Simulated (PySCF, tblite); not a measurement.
# C4H4OSSi: diradical character

Aim: compute the diradical character of C4H4OSSi (`O[Si]c1ccsc1`).

Computed with tblite 0.8.0 and PySCF 2.14.0 and routines of our own; the level stands in each step. Atoms count from 0.

## 1. The starting structure

11 atoms, charge 0, high-spin multiplicity 3; geometry from: distance geometry.

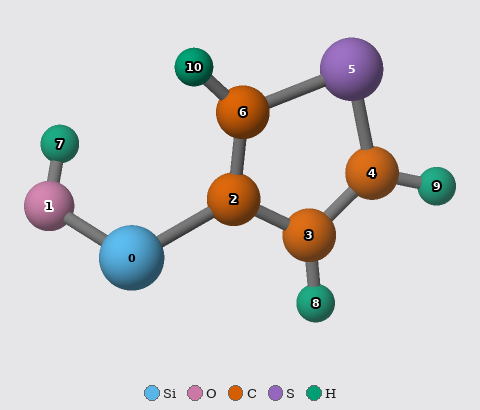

The starting geometry (silicon blue, oxygen pink, carbon orange, sulfur purple, hydrogen teal).

## 2. Relaxing the molecule with GFN2-xTB, multiplicity 3

What the job is given:

```
{"job": {"kind": "relax", "method": "GFN2-xTB"}, "charge": 0, "multiplicity": 3}
Si    -1.851100    -0.927700     0.960100
O     -3.070000    -0.292700    -0.034300
C     -0.202600    -0.239400     0.485900
C      0.931000    -0.981600     0.254900
C      1.975300    -0.145800    -0.076800
S      1.771700     1.535200    -0.156300
C      0.035400     1.108400     0.319900
H     -2.835200     0.577700    -0.437000
H      0.955800    -2.064700     0.333200
H      2.963200    -0.503400    -0.300700
H     -0.673500     1.933900     0.436100
```

The run is started by

```bash
$ OMP_NUM_THREADS=1 python exch_run.py task.json out
```

The driver reads the jobs from task.json and runs them one after another.

What it wrote:

```text
step      E/eV     max force
  0    -530.84857    3.111
  1    -531.21347    2.034
  2    -531.36019    1.020
  3    -531.40307    0.607
  4    -531.43565    0.524
  5    -531.44980    0.504
  6    -531.46352    0.404
  7    -531.47525    0.343
  8    -531.49020    0.386
  9    -531.50861    0.480
 10    -531.53003    0.547
 11    -531.55040    0.516
 12    -531.56606    0.286
 13    -531.57474    0.227
 14    -531.57969    0.184
 15    -531.58334    0.231
 16    -531.58788    0.205
 17    -531.59494    0.209
 18    -531.60050    0.198
 19    -531.60424    0.206
 20    -531.60760    0.232
 21    -531.61168    0.209
 22    -531.61564    0.246
 23    -531.61936    0.217
 24    -531.62300    0.201
 25    -531.62855    0.251
 26    -531.63266    0.208
 27    -531.63751    0.189
 28    -531.63983    0.152
 29    -531.64107    0.100
 30    -531.64217    0.212
 31    -531.64360    0.119
 32    -531.64581    0.107
 33    -531.64695    0.116
 34    -531.64866    0.109
 35    -531.65015    0.096
 36    -531.65149    0.083
 37    -531.65263    0.093
 38    -531.65383    0.096
 39    -531.65507    0.081
 40    -531.65624    0.097
 41    -531.65732    0.102
 42    -531.65830    0.083
 43    -531.65921    0.101
 44    -531.65987    0.061
 45    -531.66035    0.055
 46    -531.66074    0.060
 47    -531.66147    0.065
 48    -531.66219    0.062
 49    -531.66278    0.052
 50    -531.66313    0.049
 51    -531.66337    0.040
 52    -531.66353    0.026
 53    -531.66360    0.019
```

Along the way: (not every step is listed)

```tsv
step	energy from step 0 (eV)	largest force (eV/Å)
0	0.0000	3.1106
1	-0.3649	2.0335
2	-0.5116	1.0201
3	-0.5545	0.6072
4	-0.5871	0.5243
5	-0.6012	0.5041
6	-0.6150	0.4041
7	-0.6267	0.3426
8	-0.6416	0.3863
12	-0.7175	0.2862
16	-0.7393	0.2048
20	-0.7590	0.2319
24	-0.7744	0.2008
28	-0.7913	0.1520
32	-0.7972	0.1075
36	-0.8029	0.0830
40	-0.8077	0.0969
44	-0.8113	0.0613
48	-0.8136	0.0621
49	-0.8142	0.0520
50	-0.8146	0.0492
51	-0.8148	0.0398
52	-0.8150	0.0256
53	-0.8150	0.0194
```

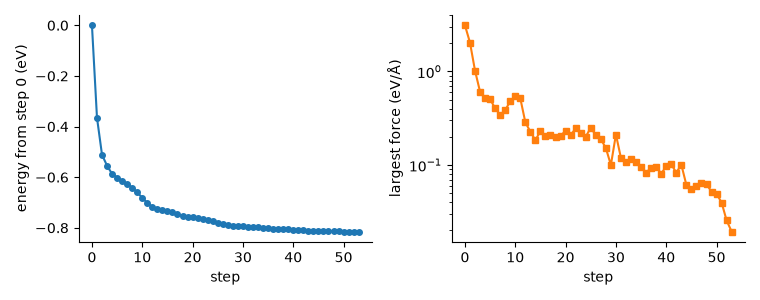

Energy and largest force along the relaxation.

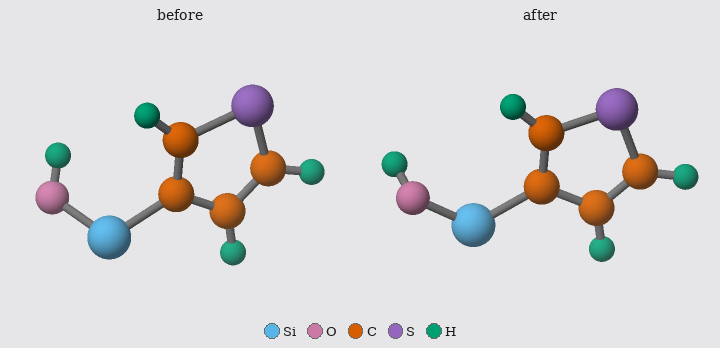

The geometry before (left) and after (right).

Distances of close pairs at the start and the end, largest changes first:

```tsv
bond	before (Å)	after (Å)	change (Å)
S5–C6	1.850	1.728	-0.122
Si0–O1	1.696	1.632	-0.064
C2–C3	1.375	1.423	+0.049
C4–S5	1.695	1.730	+0.034
O1–H7	0.987	0.957	-0.030
C3–C4	1.378	1.349	-0.029
C6–H10	1.094	1.070	-0.024
C3–H8	1.086	1.075	-0.011
```

The next job starts from the end point, and lists it.

## 3. Relaxing the molecule at PBE0-D3(BJ)/def2-SVP, multiplicity 3

What the job is given:

```
{"job": {"kind": "geom", "xc": "PBE0", "basis": "def2-SVP", "d3": "d3bj", "grid": 1, "mult": 3}, "charge": 0, "multiplicity": 3}
Si    -1.830100    -0.982480     0.401709
O     -3.154047    -0.031500     0.483806
C     -0.160361    -0.228835     0.252899
C      1.045597    -0.984082     0.215546
C      2.144184    -0.214840     0.070446
S      1.765837     1.470081    -0.026969
C      0.079906     1.125770     0.130548
H     -3.497141     0.492020    -0.240124
H      1.067734    -2.056328     0.293398
H      3.170688    -0.518155     0.014466
H     -0.621448     1.933590     0.137348
```

What it wrote:

```text
step   0  E = -916.76817322  max force = 0.016629
step   1  E = -916.77114244  max force = 0.008831
step   2  E = -916.77132941  max force = 0.013988
step   3  E = -916.77257494  max force = 0.002750
step   4  E = -916.77264436  max force = 0.000703
step   5  E = -916.77266046  max force = 0.000526
step   6  E = -916.77266424  max force = 0.000436
optimisation converged
```

Wall time 3 min (1 thread of AMD EPYC, shared host); peak memory 0.51 GiB.

Relaxation path:

```tsv
step	energy from step 0 (eV)	largest force component (eV/Å)
0	0.0000	0.8551
1	-0.0808	0.4541
2	-0.0859	0.7193
3	-0.1198	0.1414
4	-0.1217	0.0361
5	-0.1221	0.0270
6	-0.1222	0.0224
```

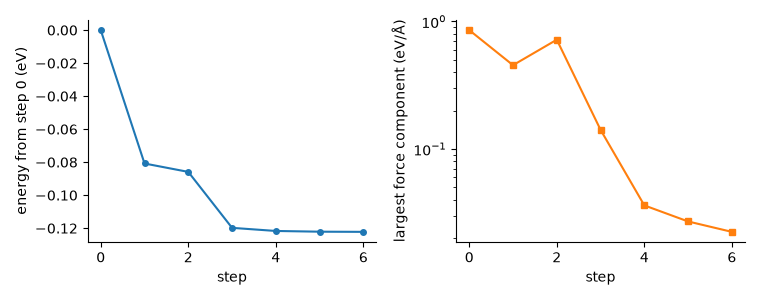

Energy and force, step by step.

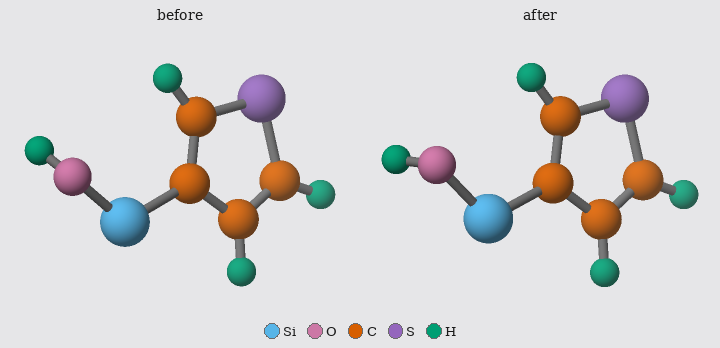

Before and after, at one scale.

Distances of close pairs at the start and the end, largest changes first:

```tsv
bond	before (Å)	after (Å)	change (Å)
Si0–O1	1.632	1.677	+0.045
C6–H10	1.070	1.089	+0.019
C4–H9	1.072	1.089	+0.017
C3–C4	1.349	1.366	+0.017
C3–H8	1.075	1.091	+0.016
C2–C3	1.423	1.435	+0.012
C4–S5	1.730	1.720	-0.010
S5–C6	1.728	1.719	-0.009
```

The next job starts from the end point, and lists it.

```tsv
at the end point	value
point group (found at 0.08 Å tolerance)	C1
dipole moment (D)	n/a
⟨S²⟩	2.010
```

## 4. Relaxing the molecule at PBE0-D3(BJ)/def2-SVP, multiplicity 1 (broken symmetry allowed)

What the job is given:

```
{"job": {"kind": "geom", "xc": "PBE0", "basis": "def2-SVP", "d3": "d3bj", "grid": 1, "mult": 1, "from_first": true, "bs": true}, "charge": 0, "multiplicity": 1}
Si    -1.863215    -0.926027     0.474150
O     -3.111041     0.193997     0.472690
C     -0.162779    -0.234654     0.273839
C      1.050100    -0.999070     0.209852
C      2.158882    -0.215626     0.060266
S      1.761189     1.456071    -0.004066
C      0.084084     1.122962     0.171563
H     -3.556765     0.293658    -0.376066
H      1.092100    -2.087677     0.269839
H      3.197208    -0.535029    -0.018288
H     -0.638913     1.936638     0.199292
```

What it wrote:

```text
step   0  E = -916.81306313  max force = 0.044460
step   1  E = -916.82396088  max force = 0.006929
step   2  E = -916.82746032  max force = 0.015234
step   3  E = -916.83077700  max force = 0.023881
step   4  E = -916.83611488  max force = 0.012176
step   5  E = -916.83825130  max force = 0.004582
step   6  E = -916.83855966  max force = 0.004937
step   7  E = -916.83864284  max force = 0.002718
step   8  E = -916.83867948  max force = 0.000468
step   9  E = -916.83868306  max force = 0.000181
optimisation converged
```

Wall time 4.1 min (1 thread of AMD EPYC, shared host); peak memory 0.55 GiB.

Step by step:

```tsv
step	energy from step 0 (eV)	largest force component (eV/Å)
0	0.0000	2.2862
1	-0.2965	0.3563
2	-0.3918	0.7834
3	-0.4820	1.2280
4	-0.6273	0.6261
5	-0.6854	0.2356
6	-0.6938	0.2539
7	-0.6961	0.1398
8	-0.6971	0.0241
9	-0.6972	0.0093
```

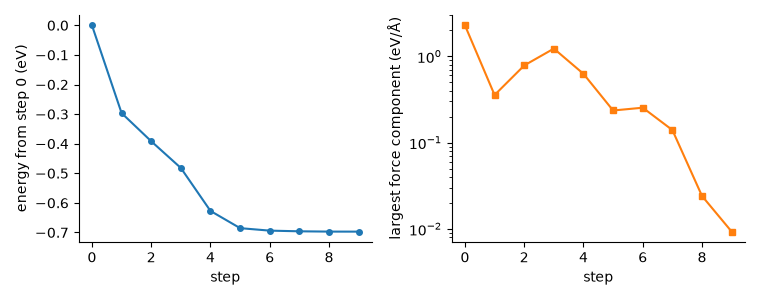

Energy and largest force along the relaxation.

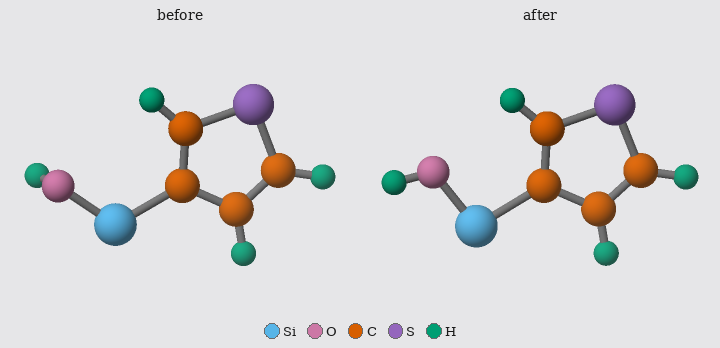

Before and after, at one scale.

Distances of close pairs at the start and the end, largest changes first:

```tsv
bond	before (Å)	after (Å)	change (Å)
Si0–C2	1.847	1.881	+0.035
S5–C6	1.719	1.709	-0.010
Si0–O1	1.677	1.683	+0.006
C4–S5	1.720	1.722	+0.002
C3–C4	1.366	1.368	+0.002
C2–C6	1.384	1.382	-0.002
C6–H10	1.089	1.090	+0.002
C3–H8	1.091	1.093	+0.001
```

The end geometry:

```
Si   -1.9024   -1.0316    0.2443
O    -2.7711    0.4089    0.1887
C    -0.1860   -0.2644    0.1775
C     1.0427   -1.0058    0.1961
C     2.1545   -0.2116    0.1302
S     1.7286    1.4545    0.0447
C     0.0593    1.0931    0.0964
H    -3.7250    0.2801    0.2054
H     1.0945   -2.0954    0.2563
H     3.2022   -0.5106    0.1278
H    -0.6865    1.8879    0.0656
```

```tsv
at the end point	value
point group (found at 0.08 Å tolerance)	Cs
dipole moment (D)	n/a
⟨S²⟩	0.000
```

## 5. Diradical character: CASSCF and SC-NEVPT2/def2-SVP (2,2), geometry of multiplicity 3

The job, as its differences from that of step 4:

```diff
@@ -1,2 +1,2 @@
-{"job": {"kind": "geom", "xc": "PBE0", "basis": "def2-SVP", "d3": "d3bj", "grid": 1, "mult": 1, "from_first": true, "bs": true}, "charge": 0, "multiplicity": 1}
+{"job": {"kind": "cas", "basis": "def2-SVP", "active": "magnetic"}, "charge": 0, "high_spin_multiplicity": 3}
 Si    -1.863215    -0.926027     0.474150
```

Method: CASSCF and SC-NEVPT2/def2-SVP spin states, gas phase.

What it wrote:

```text
start orbitals: natural orbitals of the high-spin HF determinant (converged)
active space: 2 electrons in 2 orbitals, 32 closed; orbitals optimised for multiplicities 3 1
macro   0  E = -914.6787376767  dE =  0.000e+00  |g| = 1.785e-01
macro   1  E = -914.6861489124  dE = -7.411e-03  |g| = 6.545e-02
macro   2  E = -914.6875771456  dE = -1.428e-03  |g| = 4.501e-02
macro   3  E = -914.6878406525  dE = -2.635e-04  |g| = 1.567e-02
macro   4  E = -914.6878899463  dE = -4.929e-05  |g| = 5.791e-03
macro   5  E = -914.6878958190  dE = -5.873e-06  |g| = 2.482e-03
macro   6  E = -914.6878966098  dE = -7.908e-07  |g| = 8.075e-04
macro   7  E = -914.6878967172  dE = -1.074e-07  |g| = 2.538e-04
macro   8  E = -914.6878967294  dE = -1.223e-08  |g| = 1.177e-04
CASSCF converged, mean energy = -914.6878967294
2S+1 = 3  root 0  E(CAS) = -914.66599679  E(NEVPT2) = -915.56411933  occupations 1.000 1.000
2S+1 = 1  root 0  E(CAS) = -914.70979667  E(NEVPT2) = -915.61403944  occupations 1.894 0.106
2S+1 = 1  root 1  E(CAS) = -914.53882799  E(NEVPT2) = -915.49916690  occupations 1.012 0.988
2S+1 = 1  root 2  E(CAS) = -914.42583440  E(NEVPT2) = -915.38257027  occupations 1.894 0.106
D(spin-spin) = -0.2240 cm-1, E/D = 0.168
D(spin-orbit) = -0.0660 cm-1, D(total) = -0.1912 cm-1, E/D = 0.050
```

It took 16 s on 1 thread of AMD EPYC, shared host; peak memory 0.54 GiB.

From this job:

```tsv
quantity	value
low less high spin (NEVPT2)	-31.3 kcal/mol
diradical index y0	0.11
zero-field D	-0.191 cm⁻¹
```

Mulliken spin populations of the high-spin state:

```tsv
atom	value (e)
Si0	1.86
O1	0.05
C2	0.02
C3	0.01
C4	0.00
S5	0.02
C6	0.04
H7	0.00
H8	0.00
H9	0.00
H10	0.00
```

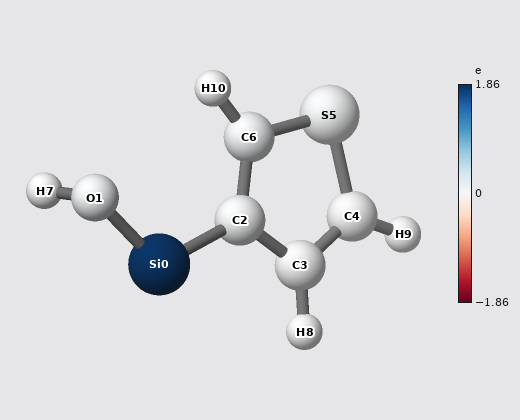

Mulliken spin populations of the high-spin state, as colours on the atoms.

The fields below are evaluated on a grid from the run's orbitals.

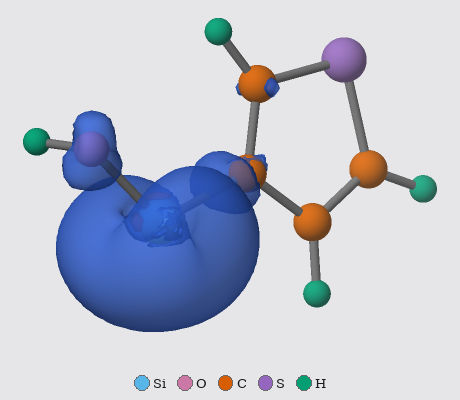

Spin density at ±0.04 e/Å³ (alpha excess blue, beta excess red).

## 6. Diradical character: CASSCF and SC-NEVPT2/def2-SVP (6,6), geometry of multiplicity 3

The job, as its differences from that of step 5:

```diff
@@ -1,2 +1,2 @@
-{"job": {"kind": "cas", "basis": "def2-SVP", "active": "magnetic"}, "charge": 0, "high_spin_multiplicity": 3}
+{"job": {"kind": "cas", "basis": "def2-SVP", "active": "natural", "max": 8}, "charge": 0, "high_spin_multiplicity": 3}
 Si    -1.863215    -0.926027     0.474150
```

Level: CASSCF and SC-NEVPT2/def2-SVP spin states, gas phase.

What it wrote:

```text
start orbitals: natural orbitals of the high-spin HF determinant (converged)
active space: 6 electrons in 6 orbitals, 30 closed; orbitals optimised for multiplicities 3 1
macro   0  E = -914.7294518142  dE =  0.000e+00  |g| = 1.469e-01
macro   1  E = -914.7344783660  dE = -5.027e-03  |g| = 4.377e-02
macro   2  E = -914.7351364556  dE = -6.581e-04  |g| = 1.567e-02
macro   3  E = -914.7351823867  dE = -4.593e-05  |g| = 7.293e-03
macro   4  E = -914.7351926122  dE = -1.023e-05  |g| = 2.585e-03
macro   5  E = -914.7351938738  dE = -1.262e-06  |g| = 1.047e-03
macro   6  E = -914.7351940943  dE = -2.205e-07  |g| = 4.452e-04
macro   7  E = -914.7351941209  dE = -2.662e-08  |g| = 1.502e-04
CASSCF converged, mean energy = -914.7351941209
2S+1 = 3  root 0  E(CAS) = -914.71413554  E(NEVPT2) = -915.56326249  occupations 1.943 1.903 1.000 1.000 0.096 0.059
2S+1 = 3  root 1  E(CAS) = -914.60585664  E(NEVPT2) = -915.46537478  occupations 1.903 1.858 1.072 0.935 0.152 0.080
2S+1 = 1  root 0  E(CAS) = -914.75625270  E(NEVPT2) = -915.61135843  occupations 1.943 1.904 1.894 0.115 0.089 0.056
2S+1 = 1  root 1  E(CAS) = -914.60948861  E(NEVPT2) = -915.49741486  occupations 1.933 1.846 1.009 0.988 0.156 0.068
2S+1 = 1  root 2  E(CAS) = -914.55582901  E(NEVPT2) = -915.42972289  occupations 1.904 1.371 1.040 1.000 0.590 0.095
D(spin-spin) = -0.2169 cm-1, E/D = 0.180
D(spin-orbit) = -0.2390 cm-1, D(total) = 0.1706 cm-1, E/D = 0.065
```

It took 10 s on 1 thread of AMD EPYC, shared host; peak memory 0.38 GiB.

Key values:

```tsv
quantity	value
low less high spin (NEVPT2)	-30.2 kcal/mol
diradical index y0	0.12
zero-field D	0.171 cm⁻¹
```

## 7. Diradical character: CASSCF and SC-NEVPT2/def2-SVP (4,4), geometry of multiplicity 3

The job, as its differences from that of step 6:

```diff
@@ -1,2 +1,2 @@
-{"job": {"kind": "cas", "basis": "def2-SVP", "active": "natural", "max": 8}, "charge": 0, "high_spin_multiplicity": 3}
+{"job": {"kind": "cas", "basis": "def2-SVP", "active": "natural", "max": 4, "thr": 0.006, "orbitals": "high"}, "charge": 0, "high_spin_multiplicity": 3}
 Si    -1.863215    -0.926027     0.474150
```

Level: CASSCF and SC-NEVPT2/def2-SVP spin states, gas phase.

What it wrote:

```text
start orbitals: natural orbitals of the high-spin HF determinant (converged)
active space: 4 electrons in 4 orbitals, 31 closed; orbitals optimised for multiplicities 3
macro   0  E = -914.6813271572  dE =  0.000e+00  |g| = 5.574e-02
macro   1  E = -914.6834670330  dE = -2.140e-03  |g| = 2.508e-02
macro   2  E = -914.6846470022  dE = -1.180e-03  |g| = 2.403e-02
macro   3  E = -914.6856926792  dE = -1.046e-03  |g| = 4.588e-02
macro   4  E = -914.6852002711  step rejected
macro   5  E = -914.6865253594  dE = -8.327e-04  |g| = 6.008e-02
macro   6  E = -914.6876426702  dE = -1.117e-03  |g| = 6.575e-02
macro   7  E = -914.6892217632  dE = -1.579e-03  |g| = 4.082e-02
macro   8  E = -914.6902961016  dE = -1.074e-03  |g| = 1.696e-02
macro   9  E = -914.6904297274  dE = -1.336e-04  |g| = 8.715e-03
macro  10  E = -914.6904608653  dE = -3.114e-05  |g| = 3.544e-03
macro  11  E = -914.6904644016  dE = -3.536e-06  |g| = 2.014e-03
macro  12  E = -914.6904652864  dE = -8.848e-07  |g| = 8.265e-04
macro  13  E = -914.6904653879  dE = -1.015e-07  |g| = 3.776e-04
macro  14  E = -914.6904654102  dE = -2.227e-08  |g| = 1.897e-04
CASSCF converged, mean energy = -914.6904654102
2S+1 = 3  root 0  E(CAS) = -914.69046541  E(NEVPT2) = -915.56387585  occupations 1.934 1.000 1.000 0.066
2S+1 = 3  root 1  E(CAS) = -914.53596026  E(NEVPT2) = -915.44336052  occupations 1.921 1.011 1.000 0.068
2S+1 = 1  root 0  E(CAS) = -914.71888359  E(NEVPT2) = -915.60674402  occupations 1.934 1.901 0.106 0.059
2S+1 = 1  root 1  E(CAS) = -914.59217214  E(NEVPT2) = -915.50762279  occupations 1.913 1.010 0.990 0.088
2S+1 = 1  root 2  E(CAS) = -914.51182610  E(NEVPT2) = -915.40718856  occupations 1.329 1.102 0.999 0.570
D(spin-spin) = -0.2048 cm-1, E/D = 0.232
D(spin-orbit) = -0.3041 cm-1, D(total) = 0.1849 cm-1, E/D = 0.150
```

Run time: 10 s. Hardware: 1 thread of AMD EPYC, shared host; peak memory 0.38 GiB.

J and the spin gap of this run are not to be taken as properties: the orbitals were optimised for multiplicity 3 alone, so the other state lies too high.

(Part 1 of 4 ends here.)
